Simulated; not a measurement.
**RbAu3: a trial structure relaxed**

Where does RbAu3 go from the start given, BiF3 (D0_3) type (Fm-3m, No. 225)?

Computed with an electronic-structure code (DFT PBE, scalar-relativistic, plane waves, PAW, unless a step's input says otherwise).

**1. The system as given**

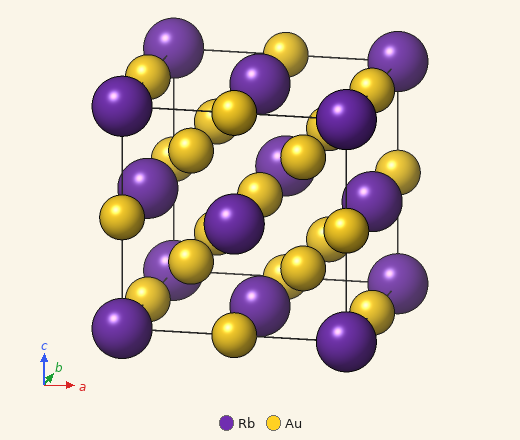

The starting structure, seen slightly off an axis (rubidium purple, gold amber). Atoms on the faces are drawn again on the opposite ones. The cell drawn here is the conventional one.

Coordinates:

```
Rb Au
1.0
     0.00000    3.80298    3.80298
     3.80298    0.00000    3.80298
     3.80298    3.80298    0.00000
Rb Au
1 3
Direct
  0.00000 0.00000 0.00000
  0.50000 0.50000 0.50000
  0.25000 0.25000 0.25000
  0.75000 0.75000 0.75000
```

This is candidate A: BiF3 (D0_3) type (Fm-3m, No. 225).

**2. A first look at the start (candidate A)**

Input file input.yaml:

```yaml
crystal:
  lattice:
    - [0.0, 3.8029756907, 3.8029756907]
    - [3.8029756907, 0.0, 3.8029756907]
    - [3.8029756907, 3.8029756907, 0.0]
  atoms:
    - { symbol: Rb, position: [0.0, 0.0, 0.0] }
    - { symbol: Au, position: [0.5, 0.5, 0.5] }
    - { symbol: Au, position: [0.25, 0.25, 0.25] }
    - { symbol: Au, position: [0.75, 0.75, 0.75] }
basis:
  ecutwfc: 420
kpoints:
  mp_grid: { grid: [4, 4, 4] }
hamiltonian:
  xc: pbe
scf:
  occupations: { method: gaussian, width: 0.1 }
  lower_state_search: "off"
output:
  forces: true
  stress: true
  eigenvalues: true
```

Launch:

```console
dft run input.yaml --threads 1 --pin off --max-ram 2560MiB --backend cpu --events-out ev --progress --plain --runs-dir out
```

Standard output, cut to the lines that bear on the results:

```text
[...]
SCF converged after 7 iterations
Free energy (F): -42714.004985 eV
[...]
E sigma→0 (E₀):  -42713.997546 eV
Entropy (-TS):   -0.014876 eV (-3.719 meV/atom)
Fermi energy:    9.898136 eV
[...]
--- Forces (eV/Å), atoms counted from 1 ---
  atom   1  Rb    -0.00000000     0.00000000     0.00000000
  atom   2  Au     0.00000000     0.00000000     0.00000000
  atom   3  Au     0.00000000     0.00000000     0.00000000
  atom   4  Au     0.00000000     0.00000000     0.00000000
[...]
--- Stress (GPa, compression-positive) ---
       -3.687129       0.000000       0.000000
        0.000000      -3.687129      -0.000000
        0.000000      -0.000000      -3.687129
  P = ⅓ Tr σ = -3.6871 GPa (-36.871 kbar)
--- Band table (eV; the first three rows and the last of 8) ---
[...]
```

It took 1.3 s on 1 thread of Intel Xeon 6975P-C (Granite Rapids), shared host; peak memory 0.39 GiB.

Read-out: pressure -3.7 GPa, largest force 0.00 eV/Å, gap on this mesh none (metal). By this gap the next run takes a mesh of 10×10×10.

**3. Full relaxation (candidate A)**

input.yaml, as its differences from that of step 2:

```diff
@@ -13,3 +13,3 @@
 kpoints:
-  mp_grid: { grid: [4, 4, 4] }
+  mp_grid: { grid: [10, 10, 10] }
 hamiltonian:
@@ -18,3 +18,2 @@
   occupations: { method: gaussian, width: 0.1 }
-  lower_state_search: "off"
 output:
@@ -23 +22,6 @@
   eigenvalues: true
+relax:
+  adjacent_minimum: "off"
+  f_tol: 0.01
+  max_steps: 80
+  cell: { stress_tol: 0.05 }
```

Launch:

```console
dft run input.yaml --threads 1 --pin off --max-ram 2560MiB --backend cpu --events-out ev --progress --plain --runs-dir out
```

Standard output:

```text
Warning: RAYON_NUM_THREADS=1 ignored (pool sized by the plan → 1); use --threads N
Engine: dft, x86_64-unknown-linux-gnu
Pseudopotentials: kind: paw
Pseudopotential: Rb, paw, valence charge 9, recommended cutoff 420 eV (normal), Rb.paw
Pseudopotential: Au, paw, valence charge 19, recommended cutoff 420 eV (normal), Au.paw
Functional definition: PBE
  parameter kappa = 0.804
  parameter beta = 0.06672455060314922
  exchange = pbe_x(kappa = kappa, mu = beta*pi^2/3)
  correlation = pbe_c(beta = beta)
Crystal: 4 atoms, lattice volume = 110.002 Å³
Basis set: ecut = 420 eV, 2109 PW (Γ), exchange–correlation on 72×72×72 points (8 copies of the dense FFT grid, shifted against one another)
Bands: 40, of which v1, the nominal top of the filled ones, is band 33 counted from 1 (32 counted from 0)
Symmetry: 48 space group operations
Space group: Fm-3m (ITA 225), of the structure as read, at distance tolerance 4.8e-5 Å
k-points: 47 of 1000
Non-local potential: Rb, projectors of the file, l = 0: 3, l = 1: 2, l = 2: 2
Non-local potential: Au, projectors of the file, l = 0: 3, l = 1: 2, l = 2: 2, l = 3: 1
PAW form: soft (Blöchl's): semilocal exchange-correlation on the pseudo side does not see the compensation charge
PAW one-centre angular grid: Rb, 110 points (default); XC on 64 Gauss nodes
PAW one-centre angular grid: Au, 590 points (default); XC on 64 Gauss nodes
Initial density: superposition of atomic densities (neutral atoms: chi_scale 0, normalization atom), corrected by the library's trained network
Initial wavefunctions: pseudopotential atomic-orbital guess
Functional: x = pbe(κ = 0.804, μ = 0.2195149727645171), c = pbe(β = 0.06672455060314922)
SCF iter   1: F=—  HF=-42714.039615 eV  |F-HF|=—  |Δ(HF+E_count)|=         —  Δρ=1.80e-3  dr2=4.65e-3  ethr=1.77e-3  ⟨swp⟩=6.5  Hψ=7422  notcnv=0  defer=5
preconditioner: auto → Kerker (q_TF=auto, 2.506 Å⁻¹)  [metal: Δε(μ)=0.055 eV  Ē_g=8.274 eV  σ=0.100 eV  W_gap=0.30  n_scr=26 (ndim 8)  ℏωp=22.4 eV  f_vac=0.000  D(μ)=1.45/eV (n_scr^D=8)]
SCF iter   2: F=—  HF=-42714.040840 eV  |F-HF|=—  |Δ(HF+E_count)|=   1.22e-3  Δρ=7.90e-4  dr2=1.09e-3  ethr=7.05e-6  ⟨swp⟩=2.7  Hψ=3764  notcnv=0  defer=10
SCF iter   3: F=—  HF=-42714.040710 eV  |F-HF|=—  |Δ(HF+E_count)|=   1.30e-4  Δρ=2.76e-4  dr2=1.23e-4  ethr=1.65e-6  ⟨swp⟩=2.0  Hψ=2615  notcnv=0  defer=10
SCF iter   4: F=—  HF=-42714.040713 eV  |F-HF|=—  |Δ(HF+E_count)|=   2.84e-6  Δρ=1.17e-4  dr2=3.10e-5  ethr=1.86e-7  ⟨swp⟩=2.2  Hψ=2883  notcnv=0  defer=10
SCF iter   5: F=—  HF=-42714.040716 eV  |F-HF|=—  |Δ(HF+E_count)|=   3.29e-6  Δρ=4.76e-5  dr2=5.49e-6  ethr=4.69e-8  ⟨swp⟩=2.1  Hψ=2527  notcnv=0  defer=10
SCF iter   6: F=—  HF=-42714.040715 eV  |F-HF|=—  |Δ(HF+E_count)|=   1.25e-6  Δρ=1.72e-5  dr2=4.67e-7  ethr=8.32e-9  ⟨swp⟩=2.0  Hψ=2672  notcnv=0  defer=10
SCF iter   7: F=-42714.040715 eV  HF=-42714.040715 eV  |F-HF|=1.06e-8  |Δ(HF+E_count)|=   1.25e-7  Δρ=5.37e-6  dr2=5.80e-8  ethr=1.52e-10  ⟨swp⟩=9.1  Hψ=8090  notcnv=0
SCF 1 converged in 7 iterations: F = -42714.040715 eV  dr2 = 5.80e-8
relax step   1: F+E_penalty+E_count = -42714.04071467 eV  Δ(F+E_penalty+E_count) = +0.000e0 eV  max|allowed force component| = 2.313e-18 eV/Å  Δτ_max = 0.0000 Å  P = -3.790 GPa  Ω = 110.002 Å³  (7 SCF iters, dr2 threshold 1.00e-7 eV, accepted)
Crystal: 4 atoms, lattice volume = 99.784 Å³
Basis set: ecut = 420 eV, 1917 PW (Γ), exchange–correlation on 72×72×72 points (8 copies of the dense FFT grid, shifted against one another)
Initial density: handed on by an earlier stage of this run
Initial wavefunctions: those handed on with the density
iter 1 solved again at ethr=1.40e-4 eV; its pass at ethr=3.10e-3 eV (dr2=9.26e-2 eV) is discarded
SCF iter   1: F=—  HF=-42714.243494 eV  |F-HF|=—  |Δ(HF+E_count)|=         —  Δρ=7.37e-3  dr2=9.72e-2  ethr=1.40e-4  ⟨swp⟩=1.1  Hψ=8657  notcnv=0
preconditioner: auto → Kerker (q_TF=auto, 2.547 Å⁻¹)  [metal: Δε(μ)=0.041 eV  Ē_g=8.593 eV  σ=0.100 eV  W_gap=0.23  n_scr=26 (ndim 8)  ℏωp=23.5 eV  f_vac=0.000  D(μ)=1.22/eV (n_scr^D=8)]
SCF iter   2: F=—  HF=-42714.221889 eV  |F-HF|=—  |Δ(HF+E_count)|=   2.16e-2  Δρ=3.38e-3  dr2=2.31e-2  ethr=1.40e-4  ⟨swp⟩=2.0  Hψ=2453  notcnv=0
SCF iter   3: F=—  HF=-42714.215430 eV  |F-HF|=—  |Δ(HF+E_count)|=   6.46e-3  Δρ=1.36e-3  dr2=3.95e-3  ethr=3.50e-5  ⟨swp⟩=2.3  Hψ=2552  notcnv=0
SCF iter   4: F=—  HF=-42714.214116 eV  |F-HF|=—  |Δ(HF+E_count)|=   1.31e-3  Δρ=4.78e-4  dr2=4.42e-4  ethr=5.98e-6  ⟨swp⟩=2.1  Hψ=2752  notcnv=0
SCF iter   5: F=—  HF=-42714.214012 eV  |F-HF|=—  |Δ(HF+E_count)|=   1.05e-4  Δρ=2.39e-4  dr2=8.62e-5  ethr=6.70e-7  ⟨swp⟩=2.0  Hψ=2795  notcnv=0
SCF iter   6: F=—  HF=-42714.214005 eV  |F-HF|=—  |Δ(HF+E_count)|=   6.23e-6  Δρ=6.59e-5  dr2=3.82e-6  ethr=1.31e-7  ⟨swp⟩=2.0  Hψ=2829  notcnv=0
SCF iter   7: F=-42714.214007 eV  HF=-42714.214007 eV  |F-HF|=1.12e-8  |Δ(HF+E_count)|=   2.01e-6  Δρ=1.79e-5  dr2=3.35e-7  ethr=6.06e-10  ⟨swp⟩=4.6  Hψ=9311  notcnv=0
SCF 2 converged in 7 iterations: F = -42714.214007 eV  dr2 = 3.35e-7
relax step   2: F+E_penalty+E_count = -42714.21400735 eV  Δ(F+E_penalty+E_count) = -1.733e-1 eV  max|allowed force component| = 6.534e-17 eV/Å  Δτ_max = 0.0000 Å  P = -1.266 GPa  Ω = 99.784 Å³  energy of the carried Pulay correction = +1.784e-3 eV  (7 SCF iters, dr2 threshold 4.00e-7 eV, accepted)
Crystal: 4 atoms, lattice volume = 95.348 Å³
Basis set: ecut = 420 eV, 1837 PW (Γ), exchange–correlation on 72×72×72 points (8 copies of the dense FFT grid, shifted against one another)
iter 1 solved again at ethr=3.15e-5 eV; its pass at ethr=3.10e-3 eV (dr2=2.08e-2 eV) is discarded
SCF iter   1: F=—  HF=-42714.231911 eV  |F-HF|=—  |Δ(HF+E_count)|=         —  Δρ=3.55e-3  dr2=2.08e-2  ethr=3.15e-5  ⟨swp⟩=1.2  Hψ=9733  notcnv=0
preconditioner: auto → Kerker (q_TF=auto, 2.566 Å⁻¹)  [metal: Δε(μ)=0.040 eV  Ē_g=8.832 eV  σ=0.100 eV  W_gap=0.22  n_scr=26 (ndim 8)  ℏωp=24.1 eV  f_vac=0.000  D(μ)=1.14/eV (n_scr^D=0)]
SCF iter   2: F=—  HF=-42714.227302 eV  |F-HF|=—  |Δ(HF+E_count)|=   4.61e-3  Δρ=1.64e-3  dr2=4.86e-3  ethr=3.15e-5  ⟨swp⟩=2.3  Hψ=2449  notcnv=0
SCF iter   3: F=—  HF=-42714.225926 eV  |F-HF|=—  |Δ(HF+E_count)|=   1.38e-3  Δρ=6.37e-4  dr2=8.15e-4  ethr=7.37e-6  ⟨swp⟩=2.4  Hψ=2555  notcnv=0
SCF iter   4: F=—  HF=-42714.225661 eV  |F-HF|=—  |Δ(HF+E_count)|=   2.64e-4  Δρ=2.24e-4  dr2=8.34e-5  ethr=1.24e-6  ⟨swp⟩=2.0  Hψ=2652  notcnv=0
SCF iter   5: F=—  HF=-42714.225641 eV  |F-HF|=—  |Δ(HF+E_count)|=   2.04e-5  Δρ=1.01e-4  dr2=1.39e-5  ethr=1.26e-7  ⟨swp⟩=2.0  Hψ=2795  notcnv=0
SCF iter   6: F=—  HF=-42714.225639 eV  |F-HF|=—  |Δ(HF+E_count)|=   1.89e-6  Δρ=3.32e-5  dr2=8.66e-7  ethr=2.11e-8  ⟨swp⟩=2.2  Hψ=2904  notcnv=0
SCF iter   7: F=-42714.225639 eV  HF=-42714.225639 eV  |F-HF|=2.88e-8  |Δ(HF+E_count)|=   2.89e-7  Δρ=9.55e-6  dr2=9.59e-8  ethr=6.06e-10  ⟨swp⟩=7.0  Hψ=7919  notcnv=0
SCF 3 converged in 7 iterations: F = -42714.225639 eV  dr2 = 9.59e-8
relax step   3: F+E_penalty+E_count = -42714.22563941 eV  Δ(F+E_penalty+E_count) = -1.163e-2 eV  max|allowed force component| = 6.129e-17 eV/Å  Δτ_max = 0.0000 Å  P = +0.582 GPa  Ω = 95.348 Å³  energy of the carried Pulay correction = +2.613e-3 eV  (7 SCF iters, dr2 threshold 4.00e-7 eV, accepted)
Crystal: 4 atoms, lattice volume = 96.599 Å³
iter 1 solved again at ethr=2.42e-6 eV; its pass at ethr=3.10e-3 eV (dr2=1.60e-3 eV) is discarded
SCF iter   1: F=—  HF=-42714.228186 eV  |F-HF|=—  |Δ(HF+E_count)|=         —  Δρ=1.02e-3  dr2=1.75e-3  ethr=2.42e-6  ⟨swp⟩=1.9  Hψ=9203  notcnv=0
preconditioner: auto → Kerker (q_TF=auto, 2.560 Å⁻¹)  [metal: Δε(μ)=0.042 eV  Ē_g=8.823 eV  σ=0.100 eV  W_gap=0.23  n_scr=26 (ndim 8)  ℏωp=23.9 eV  f_vac=0.000  D(μ)=1.16/eV (n_scr^D=0)]
SCF iter   2: F=—  HF=-42714.227801 eV  |F-HF|=—  |Δ(HF+E_count)|=   3.85e-4  Δρ=4.80e-4  dr2=4.20e-4  ethr=2.42e-6  ⟨swp⟩=2.8  Hψ=2675  notcnv=0
SCF iter   3: F=—  HF=-42714.227687 eV  |F-HF|=—  |Δ(HF+E_count)|=   1.14e-4  Δρ=1.84e-4  dr2=6.84e-5  ethr=6.37e-7  ⟨swp⟩=2.4  Hψ=2542  notcnv=0
SCF iter   4: F=—  HF=-42714.227648 eV  |F-HF|=—  |Δ(HF+E_count)|=   3.96e-5  Δρ=6.39e-5  dr2=6.96e-6  ethr=1.04e-7  ⟨swp⟩=2.0  Hψ=2683  notcnv=0
SCF iter   5: F=—  HF=-42714.227646 eV  |F-HF|=—  |Δ(HF+E_count)|=   1.65e-6  Δρ=2.87e-5  dr2=1.16e-6  ethr=1.05e-8  ⟨swp⟩=2.0  Hψ=2807  notcnv=0
SCF iter   6: F=-42714.227646 eV  HF=-42714.227646 eV  |F-HF|=5.04e-9  |Δ(HF+E_count)|=   1.58e-7  Δρ=9.47e-6  dr2=7.33e-8  ethr=6.06e-10  ⟨swp⟩=6.6  Hψ=7582  notcnv=0
SCF 4 converged in 6 iterations: F = -42714.227646 eV  dr2 = 7.33e-8
relax step   4: F+E_penalty+E_count = -42714.22764588 eV  Δ(F+E_penalty+E_count) = -2.006e-3 eV  max|allowed force component| = 6.072e-17 eV/Å  Δτ_max = 0.0000 Å  P = +0.001 GPa  Ω = 96.599 Å³  energy of the carried Pulay correction = +2.376e-3 eV  (6 SCF iters, dr2 threshold 4.00e-7 eV, accepted)
Initial wavefunctions: pseudopotential atomic-orbital guess (no wavefunctions were taken with the density)
iter 1 solved again at ethr=2.46e-7 eV; its pass at ethr=3.10e-3 eV (dr2=1.63e-4 eV) is discarded
SCF iter   1: F=—  HF=-42714.225075 eV  |F-HF|=—  |Δ(HF+E_count)|=         —  Δρ=2.57e-4  dr2=1.06e-5  ethr=2.46e-7  ⟨swp⟩=3.9  Hψ=12194  notcnv=0
preconditioner: auto → Kerker (q_TF=auto, 2.560 Å⁻¹)  [metal: Δε(μ)=0.042 eV  Ē_g=8.812 eV  σ=0.100 eV  W_gap=0.23  n_scr=26 (ndim 8)  ℏωp=23.9 eV  f_vac=0.000  D(μ)=1.16/eV (n_scr^D=0)]
SCF iter   2: F=—  HF=-42714.225077 eV  |F-HF|=—  |Δ(HF+E_count)|=   2.45e-6  Δρ=1.33e-4  dr2=2.58e-6  ethr=1.61e-8  ⟨swp⟩=2.5  Hψ=3349  notcnv=0
SCF iter   3: F=—  HF=-42714.225076 eV  |F-HF|=—  |Δ(HF+E_count)|=   6.34e-7  Δρ=1.73e-5  dr2=4.58e-8  ethr=3.91e-9  ⟨swp⟩=2.0  Hψ=3389  notcnv=0
SCF iter   4: F=—  HF=-42714.225076 eV  |F-HF|=—  |Δ(HF+E_count)|=   1.12e-7  Δρ=1.71e-6  dr2=2.84e-9  ethr=6.93e-11  ⟨swp⟩=2.0  Hψ=3428  notcnv=0
SCF iter   5: F=—  HF=-42714.225076 eV  |F-HF|=—  |Δ(HF+E_count)|=   2.53e-9  Δρ=5.13e-7  dr2=4.10e-10  ethr=4.30e-12  ⟨swp⟩=2.0  Hψ=3336  notcnv=0
SCF iter   6: F=—  HF=-42714.225076 eV  |F-HF|=—  |Δ(HF+E_count)|=    0.00e0  Δρ=2.52e-7  dr2=8.40e-11  ethr=1.00e-12  ⟨swp⟩=2.1  Hψ=2816  notcnv=0
SCF iter   7: F=-42714.225076 eV  HF=-42714.225076 eV  |F-HF|=1.46e-11  |Δ(HF+E_count)|=  2.18e-11  Δρ=8.31e-8  dr2=9.61e-12  ethr=1.00e-12  ⟨swp⟩=4.1  Hψ=6195  notcnv=0
SCF 5 converged in 7 iterations: F = -42714.225076 eV  dr2 = 9.61e-12
relax step   5: F+E_penalty+E_count = -42714.22507644 eV  Δ(F+E_penalty+E_count) = +2.569e-3 eV  max|allowed force component| = 5.667e-17 eV/Å  Δτ_max = 0.0000 Å  P = -0.001 GPa  Ω = 96.599 Å³  stress off target by 6.16e-4 GPa  SCF on the basis re-selected at this cell (its energy is not comparable with the rows above)  (7 SCF iters)
basis re-selected at this cell: Δ(F+E_penalty+E_count) = +2.569e-3 eV, ΔP = -0.002 GPa vs the last step (what re-selecting the basis moved, of the pressure what is left beyond the Pulay correction that the steps carried, after the strain that the cell walked since its last selection, with what the two solves' SCF thresholds leave and, on support functions, any second-order correction that the steps lacked; it is no measure of the basis error at this ecutwfc). This SCF's stress stands 6.16e-4 GPa from its target on what of the cell is left free (relax.cell.stress_tol is 5.00e-2 GPa) and its largest allowed force component is 5.67e-17 eV/Å (relax.f_tol is 1.00e-2 eV/Å): within both
SCF converged after 7 iterations
Free energy (F): -42714.225076 eV
Harris-Foulkes:  -42714.225076 eV  (|F-HF|=1.46e-11)
Internal energy: -42714.219272 eV  (E = F + TS)
E sigma→0 (E₀):  -42714.222174 eV
Entropy (-TS):   -0.005805 eV (-1.451 meV/atom)
Fermi energy:    11.977079 eV
--- Per-component energies (eV) ---
  E_band       = -1051.743462
  E_kinetic    = 2011.012998
  E_local      = -7548.446880  (includes V_loc(G=0)·N_el)
  E_nonlocal   = 397.931718
  E_hartree    = 3087.237074
  E_xc         = -812.821619
  E_vxc        = -959.728916  (∫ρ·V_xc dr)
  E_paw        = -31740.666461  (= ΣΔE_a)
  E_vpaw       = -1126.990621  (= ΣTr[D̂ρ^β])
  E_aug_tail   = 0.004332  (compensation charges beyond the density's cutoff)
  E_ewald      = -8108.470434
  E_smearing   = -0.005805  (= −TS)
  E_closure    = -0.000000  (closes the sum)
  Σ components = -42714.225076   (vs F -42714.225076, Δ=0.00e0)
--- Forces (eV/Å), atoms counted from 1 ---
  atom   1  Rb    -0.00000000     0.00000000     0.00000000
  atom   2  Au     0.00000000    -0.00000000     0.00000000
  atom   3  Au    -0.00000000    -0.00000000    -0.00000000
  atom   4  Au    -0.00000000     0.00000000     0.00000000
  max |Σ_I F_I| component: 3.01e-17 eV/Å
--- Stress (GPa, compression-positive) ---
       -0.000616       0.000000       0.000000
        0.000000      -0.000616       0.000000
        0.000000       0.000000      -0.000616
  P = ⅓ Tr σ = -0.0006 GPa (-0.006 kbar)
--- Band table (eV; the first three rows and the last of 47) ---
  k-point 0: bands = ["-92.4611", "-92.3383", "-92.3381", "-43.9077", "-43.9077", "-43.9077", "-43.8064", "-43.8064", "-43.8064", "-43.7996", "-43.7996", "-43.7996", "-13.8486", "1.7822", "1.7822", "1.7822", "6.1334", "7.8710", "7.8710", "8.4857", "8.4857", "8.4857", "8.8752", "8.8752", "8.8752", "9.6475", "9.6475", "9.6475", "9.6789", "9.6789", "9.7770", "9.7770", "13.5638", "15.5820", "15.5820", "15.5820", "16.0451", "17.6173", "17.6173", "17.6173"]
  k-point 1: bands = ["-92.4611", "-92.3383", "-92.3381", "-43.9078", "-43.9078", "-43.9077", "-43.8062", "-43.8062", "-43.8060", "-43.8000", "-43.7997", "-43.7997", "-13.8479", "1.7578", "1.7812", "1.7812", "6.2728", "7.9168", "7.9168", "8.4220", "8.4607", "8.4607", "8.8595", "8.8751", "8.8751", "9.5927", "9.5927", "9.6548", "9.6735", "9.6735", "9.8207", "9.8207", "13.2574", "15.1998", "15.5296", "15.5296", "16.1523", "17.5612", "17.5612", "18.6714"]
  k-point 2: bands = ["-92.4611", "-92.3383", "-92.3381", "-43.9080", "-43.9080", "-43.9075", "-43.8057", "-43.8057", "-43.8051", "-43.8011", "-43.8000", "-43.8000", "-13.8460", "1.6994", "1.7785", "1.7785", "6.6520", "8.0451", "8.0451", "8.2590", "8.4060", "8.4060", "8.8721", "8.8721", "8.9042", "9.4708", "9.4708", "9.5978", "9.6610", "9.6610", "9.8949", "9.8949", "12.4572", "14.6528", "15.3662", "15.3662", "17.0467", "17.5695", "17.5695", "20.1423"]
  k-point 46: bands = ["-92.4610", "-92.3382", "-92.3382", "-43.9092", "-43.9079", "-43.9068", "-43.8070", "-43.8033", "-43.8025", "-43.8020", "-43.8013", "-43.8012", "-13.8391", "1.6447", "1.7070", "1.7628", "7.7491", "7.8360", "8.0680", "8.2927", "8.4183", "8.6358", "8.8076", "8.9435", "9.0940", "9.1775", "9.2838", "9.4130", "9.7130", "9.7872", "10.0936", "11.0814", "11.1801", "11.5880", "13.0346", "16.1057", "17.5062", "19.0447", "19.2798", "19.5908"]
--- Relaxed structure (4 steps of the walk, 4 accepted, 1 SCFs on fresh bases) ---
  F+E_penalty+E_count = -42714.22507644 eV   max|allowed force component| = 5.667e-17 eV/Å   (the final SCF, on the basis selected at the relaxed cell)
  cell:  # Å, volume = 96.5986 Å³
    - [2.625708913663762e-33, 3.641779689791252, 3.641779689791252]
    - [3.641779689791252, -2.0381489427807706e-34, 3.641779689791252]
    - [3.641779689791252, 3.641779689791252, 1.5047270534644789e-33]
  atoms:
    - { symbol: Rb, position: [-2.2841972251465164e-34, 2.0626353695895795e-34, 1.1157222011974322e-34] }
    - { symbol: Au, position: [0.5, 0.5, 0.5] }
    - { symbol: Au, position: [0.25, 0.25, 0.25] }
    - { symbol: Au, position: [0.75, 0.75, 0.75] }
```

Wall time 31 s (1 thread of Intel Xeon 6975P-C (Granite Rapids), shared host); peak memory 0.51 GiB.

Step by step:

| step | E - E(step 1) (eV/cell) | largest force component (eV/Å) | pressure (GPa) | volume (Å³) |
| --- | --- | --- | --- | --- |
| 1 | 0.0000 | 0.0000 | -3.79 | 110.00 |
| 2 | -0.1733 | 0.0000 | -1.27 | 99.78 |
| 3 | -0.1849 | 0.0000 | 0.58 | 95.35 |
| 4 | -0.1869 | 0.0000 | 0.00 | 96.60 |
| 5 | -0.1844 | 0.0000 | 0.00 | 96.60 |

Step 1 is the start. Step 5 repeats the geometry before it on a plane-wave basis chosen anew for that cell, so its energy need not be comparable with the rows above.

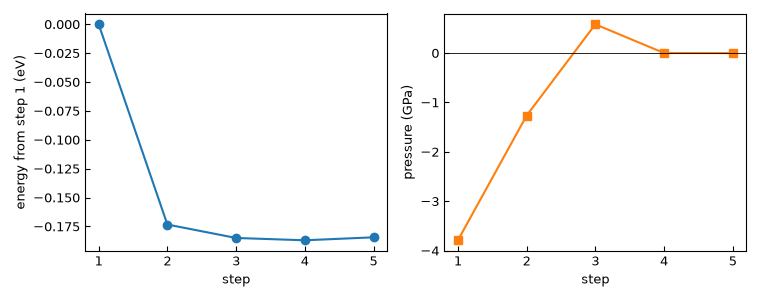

Energy and pressure along the relaxation.

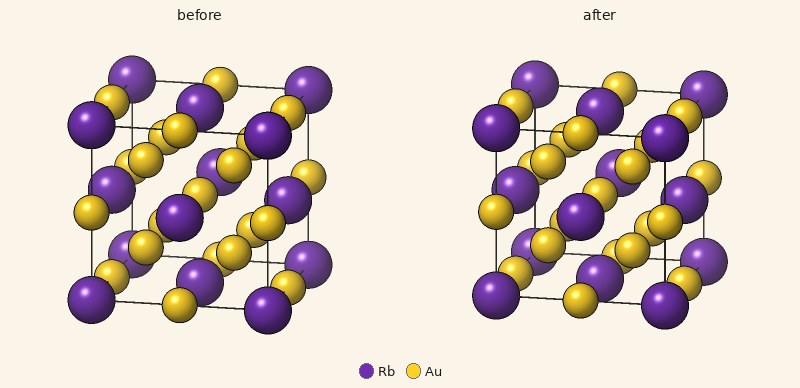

Before and after, at one scale.

Lengths and angles in the start's conventional setting:

|  | before | after | change |
| --- | --- | --- | --- |
| a (Å) | 7.606 | 7.284 | -4.2 % |
| b (Å) | 7.606 | 7.284 | -4.2 % |
| c (Å) | 7.606 | 7.284 | -4.2 % |
| volume (Å³/atom) | 27.50 | 24.15 | -12.2 % |
| shortest distance (Å) | 3.293 | 3.154 | -4.2 % |
| space group (0.01 Å) | Fm-3m | Fm-3m | same |

Forces and stress were held to the start's 48 operations: a distortion of lower symmetry was not tested.

(Part 1 of 2 ends here.)
